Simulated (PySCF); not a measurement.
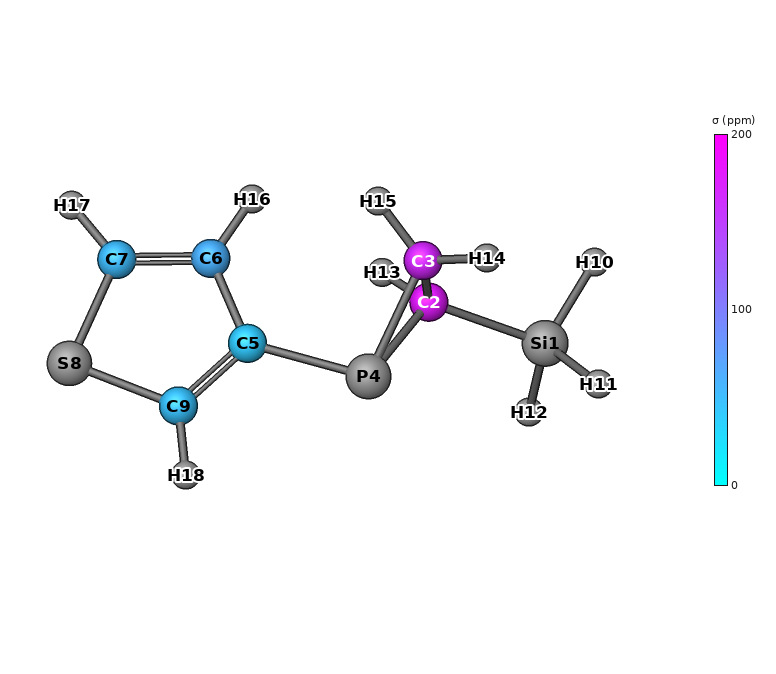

Atoms are coloured by their isotropic NMR shieldings (C only, the others grey). The geometry was computed by an optimisation with GFN2-xTB. No frequency run is at hand to confirm it as a minimum. Properties computed with GIAO PBE0/pcSseg-1 NMR shielding, non-relativistic, gas phase (PySCF 2.14.0).

Which C atom is the most shielded (lowest chemical shift)?

C2 (177.8 ppm).

Which C atom is the least shielded (highest chemical shift)?

C5 (40.7 ppm).

How wide is the range of C shifts?

137.1 ppm.

Give the isotropic NMR shieldings of the C atoms atom by atom.

```json
{"atom": "C2", "σ (ppm)": "177.8"}
{"atom": "C3", "σ (ppm)": "167.4"}
{"atom": "C5", "σ (ppm)": "40.7"}
{"atom": "C6", "σ (ppm)": "59.5"}
{"atom": "C7", "σ (ppm)": "51.2"}
{"atom": "C9", "σ (ppm)": "46.2"}
```

The geometry is semi-empirical. Around P, Si such bond lengths and angles can be off by a tenth of an ångström or more and by several degrees, and values that hang on the shape move with them.

The PBE0/pcSseg-1 NMR shielding run behind this (18 atoms in its input) took 49 s of wall time on one thread (processor not recorded).
